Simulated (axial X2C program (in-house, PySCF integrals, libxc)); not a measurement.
**Relativistic diatomic calculation, with input and output: CuP⁺**

System: CuP⁺, single determinant with Ω = 1/2 (not the lowest found). The distance is the PBE0 minimum at charge 1.
Method: expectation values, HF and Kohn-Sham, two-component X2C with atomic mean-field Coulomb and Gaunt terms, Cu dyall-cv3z, P dyall-v3z (cores contracted) (axial X2C program (in-house, PySCF integrals, libxc)).

### The program's output
```
two-component X2C + atomic mean field  PBE0
basis functions 151  fitting functions 877  grid points 5077
iter        total energy     max residual
   1      -1995.567425938     8.12e-01
   2      -1995.756690465     7.42e-03
   3      -1995.754006869     2.37e-02
   4      -1995.757046390     1.40e-03
   5      -1995.757061409     1.03e-03
   6      -1995.757071767     1.46e-04
   7      -1995.757071922     3.76e-05
   8      -1995.757071946     2.80e-05
   9      -1995.757071957     2.00e-05
  10      -1995.757071964     4.62e-06
  11      -1995.757071964     8.30e-07
converged
one-electron -2973.10690208  Coulomb 964.27328813  exact exchange -22.21401688  xc functional -68.50128262  nuclear repulsion 104.34818076  atomic mean-field constant -0.55633927
```

### Expectation values by level of theory

| quantity | PBE0 | HF | LDA | PBE50 | B3LYP |
| --- | --- | --- | --- | --- | --- |
| effective field for an electron dipole moment (GV/cm) | −1.13 | −1.23 | −0.913 | −1.24 | −1.07 |
| field gradient at the first nucleus (a.u.) | 0.747 | −0.247 | 1.11 | 0.287 | 0.860 |
| field gradient at the second nucleus (a.u.) | 0.599 | 0.478 | 0.777 | 0.579 | 0.704 |
| A∥/gI, first nucleus (MHz) | −2420 | −1540 | −3110 | −1990 | −2620 |
| A∥/gI, second nucleus (MHz) | −582 | −503 | −611 | −569 | −567 |

Each column comes from one determinant with 3 or more unpaired spinors, which can mix states, in a basis with contracted cores. Its net spin projection is 0.50, less than that of parallel spins, so it mixes states of different spin, and the effective field and the spin part of A∥ belong to no true state. The levels disagree widely: A∥/gI at the first nucleus runs from −3110 to −1540 MHz and the field gradient at the first nucleus runs from −0.247 to 1.11 a.u. They may not all have settled in the same state, and these values aren't reliable properties of the molecule.

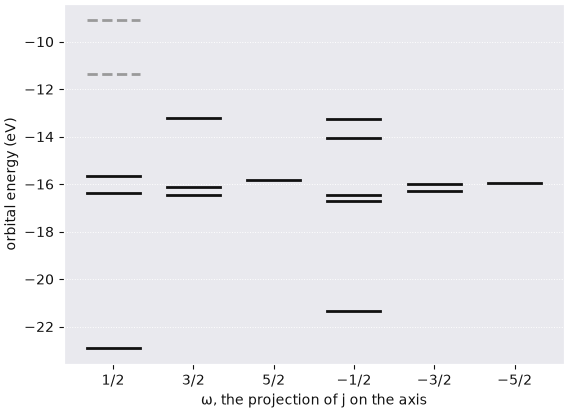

Fig. 1: Orbital energies (PBE0) near the frontier at 2.21 Å, filled (solid) and empty (dashed). The highest filled spinor (3/2; 87 % P p, 8 % Cu d) lies at −13.21 eV, the lowest empty one (1/2; 52 % P p, 29 % Cu s) at −11.35 eV.

### Input file
```
{"zs": [29, 15], "q": 1, "bas": ["dyall-cv3z", "dyall-v3z"], "r0": 2.17, "levels": ["PBE0", "HF", "LDA", "PBE50", "B3LYP"], "nst": 3}
```

The line is the task of a batch: nuclear charges, charge, bases, the levels to run, a first guess of the distance and further settings. This report covers the levels named above. The log is that of the reference distance.

The run was one of a batch that the task file lists, launched with:
```bash
python <driver script> task.json out
```

### Summary

```tsv
quantity	value
outcome	converged; the determinant mixes spin states
hardware	1 thread of Arm Neoverse V2, 112 GiB of memory available, shared host
wall time	2.3 s
peak memory	0.29 GiB
```
